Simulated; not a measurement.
## CH₄ClOSi: a changed input and its effect

System: CH₄ClOSi, multiplicity 2.
Method of the first run: UKS B3LYP-D4/def2-TZVP.

Text and figures count atoms from 1; the logs count them from 0 in places.

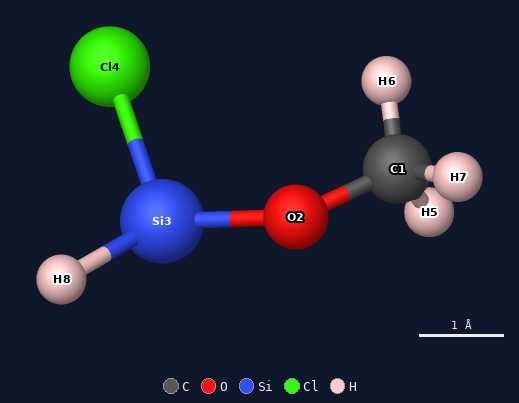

The structure (ball-and-stick view, seen at a tilt; atoms are numbered from 1 in the order of the input). Bond lengths as drawn: Cl–Si 2.28 Å, C–H 1.09 Å, C–O 1.42 Å, H–Si 1.68 Å and O–Si 1.83 Å.

### The input, the first run
```yaml
crystal:
  periodic: [false, false, false]
  atoms:
    - { symbol: C, position_ang: [-0.880631, 0.298741, 1.128949] }
    - { symbol: O, position_ang: [-0.43756, 0.696315, -0.163664] }
    - { symbol: Si, position_ang: [0.170215, -0.37358, -1.523159] }
    - { symbol: Cl, position_ang: [1.508454, -2.139624, -0.969769] }
    - { symbol: H, position_ang: [-1.785862, -0.309353, 1.060576] }
    - { symbol: H, position_ang: [-0.105775, -0.268983, 1.6479] }
    - { symbol: H, position_ang: [-1.102606, 1.203204, 1.693113] }
    - { symbol: H, position_ang: [0.686232, 0.528166, -2.849666] }
magnetization:
  spin_polarized: true
  initial_magnetization: 1
basis:
  gaussian: { orbitals: def2-TZVP }
hamiltonian:
  xc: { name: B3LYP }
  dispersion: d4
output:
  forces: true
```

Command:
```bash
dft run input.yaml --threads 1 --pin off --max-ram 2560MiB --backend cpu --events-out ev --progress --plain --runs-dir out
```

Hardware: 1 thread of Arm Neoverse N1, 98 GiB of memory available, shared host.

### Output (the first run)
```
Engine: dft, aarch64-unknown-linux-gnu
Functional definition: B3LYP
  parameter a0 = 0.2
  parameter ax = 0.72
  parameter ac = 0.81
  exchange = (1 - a0 - ax)*slater_x + ax*b88_x + a0*exact_x
  correlation = (1 - ac)*vwn_rpa_c + ac*lyp_c
1031 factors; their error is unknown
mean field evaluation 1: about -23545.1938 eV, gradient 4.1e1 eV
mean field evaluation 2: about -23493.0650 eV, gradient 1.1e2 eV
mean field evaluation 4: about -23551.9419 eV, gradient 8.3e0 eV
mean field evaluation 8: about -23552.2114 eV, gradient 2.4e-1 eV
mean field evaluation 16: about -23552.2622 eV, gradient 8.8e-4 eV
mean field -23552.26223123 eV, -865.5296727010 hartree, gradient 5.8e-5 eV, S^2 0.754077; 0 other end points of the search recorded, 0 dependent functions left out
the calculation of the forces begins
reference -23552.26250898 eV, -865.5296829081 hartree; 25, 24 occupied and 135, 136 virtual orbitals, 1031 factors
Total energy: -23552.52089674 eV, -865.5391784833 hartree
Atom 0 at    -0.880631     0.298741     1.128949 Å, force     0.180713    -0.381578    -0.188242 eV/Å
Atom 1 at    -0.437560     0.696315    -0.163664 Å, force     1.646438    -1.491258    -2.768441 eV/Å
Atom 2 at     0.170215    -0.373580    -1.523159 Å, force    -0.764570     0.827543     1.271140 eV/Å
Atom 3 at     1.508454    -2.139624    -0.969769 Å, force    -0.848982     1.794878    -0.318797 eV/Å
Atom 4 at    -1.785862    -0.309353     1.060576 Å, force    -0.011239    -0.013791     0.026972 eV/Å
Atom 5 at    -0.105775    -0.268983     1.647900 Å, force    -0.034611    -0.008382     0.082089 eV/Å
Atom 6 at    -1.102606     1.203204     1.693113 Å, force     0.018523     0.069313    -0.033149 eV/Å
Atom 7 at     0.686232     0.528166    -2.849666 Å, force    -0.186272    -0.796726     1.928427 eV/Å
Dipole moment:    -0.229217     0.176032     0.093642 e Å
```

For the second run the input was changed thus:
```diff
-    - { symbol: C, position_ang: [-0.880631, 0.298741, 1.128949] }
-    - { symbol: O, position_ang: [-0.43756, 0.696315, -0.163664] }
+    - { symbol: C, position_ang: [-2.347136, -0.891422, 0.064073] }
+    - { symbol: O, position_ang: [-1.573749, -0.033973, -0.767721] }
-    - { symbol: Cl, position_ang: [1.508454, -2.139624, -0.969769] }
-    - { symbol: H, position_ang: [-1.785862, -0.309353, 1.060576] }
-    - { symbol: H, position_ang: [-0.105775, -0.268983, 1.6479] }
-    - { symbol: H, position_ang: [-1.102606, 1.203204, 1.693113] }
-    - { symbol: H, position_ang: [0.686232, 0.528166, -2.849666] }
+    - { symbol: Cl, position_ang: [-0.098865, -2.737399, -1.615206] }
+    - { symbol: H, position_ang: [-2.6397, -1.796237, -0.474083] }
+    - { symbol: H, position_ang: [-1.788753, -1.171636, 0.959457] }
+    - { symbol: H, position_ang: [-3.243619, -0.346266, 0.355155] }
+    - { symbol: H, position_ang: [-0.460525, -0.13427, -3.17247] }
```

Predict how the results change.

With the same method and basis, the second run lies 17.9 kcal/mol higher. The largest force goes from 3.549 to 5.491 eV/Å.

### Output (the second run)
```
Engine: dft, aarch64-unknown-linux-gnu
Functional definition: B3LYP
  parameter a0 = 0.2
  parameter ax = 0.72
  parameter ac = 0.81
  exchange = (1 - a0 - ax)*slater_x + ax*b88_x + a0*exact_x
  correlation = (1 - ac)*vwn_rpa_c + ac*lyp_c
1031 factors; their error is unknown
mean field evaluation 1: about -23543.2819 eV, gradient 4.3e1 eV
mean field evaluation 2: about -23433.6355 eV, gradient 1.4e2 eV
mean field evaluation 4: about -23550.4536 eV, gradient 1.6e1 eV
mean field evaluation 8: about -23551.4082 eV, gradient 2.1e-1 eV
mean field evaluation 16: about -23551.4578 eV, gradient 3.5e-3 eV
mean field -23551.45781214 eV, -865.5001108447 hartree, gradient 7.6e-5 eV, S^2 0.762252; 0 other end points of the search recorded, 0 dependent functions left out
the calculation of the forces begins
reference -23551.45807425 eV, -865.5001204770 hartree; 25, 24 occupied and 135, 136 virtual orbitals, 1031 factors
Total energy: -23551.74431679 eV, -865.5106396963 hartree
Atom 0 at    -2.347136    -0.891422     0.064073 Å, force     0.323906     0.086831    -0.275276 eV/Å
Atom 1 at    -1.573749    -0.033973    -0.767721 Å, force     3.046908    -0.240475    -1.145891 eV/Å
Atom 2 at     0.170215    -0.373580    -1.523159 Å, force    -5.096281    -1.912915    -0.722378 eV/Å
Atom 3 at    -0.098865    -2.737399    -1.615206 Å, force     0.623715     2.033735     0.176426 eV/Å
Atom 4 at    -2.639700    -1.796237    -0.474083 Å, force     0.124108    -0.039565     0.016539 eV/Å
Atom 5 at    -1.788753    -1.171636     0.959457 Å, force    -0.031503    -0.081825     0.059290 eV/Å
Atom 6 at    -3.243619    -0.346266     0.355155 Å, force    -0.003020     0.123738     0.054963 eV/Å
Atom 7 at    -0.460525    -0.134270    -3.172470 Å, force     1.012167     0.030476     1.836327 eV/Å
Dipole moment:     0.066049     0.362863     0.172081 e Å
```

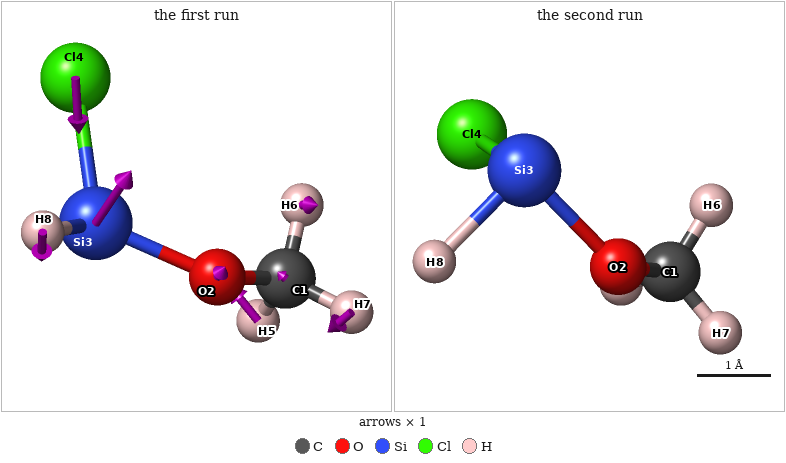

The two input geometries at one scale (ball-and-stick view, seen at a tilt). The pink arrows on the first give the shifts of the atoms after the best rigid fit, at true length. The atom that moves furthest after the best rigid fit is Si3 (1.14 Å). Largest moves by element: Si 1.14 Å, Cl 0.89 Å, H 0.68 Å, O 0.27 Å, C 0.15 Å. Among the contacts that change: Si3–Cl4 2.284 → 2.381 Å, Si3–H8 1.685 → 1.782 Å, O2–Si3 1.834 → 1.931 Å.

### The two runs side by side

| quantity | the first run | the second run |
| --- | --- | --- |
| outcome | converged | converged |
| total energy (hartree) | −865.539178 | −865.510640 |
| ⟨S²⟩ | 0.754 | 0.762 |
| largest force (eV/Å) | 3.549 | 5.491 |
| basis functions | 160 | 160 |
| wall time (shared host) | 20 s | 21 s |
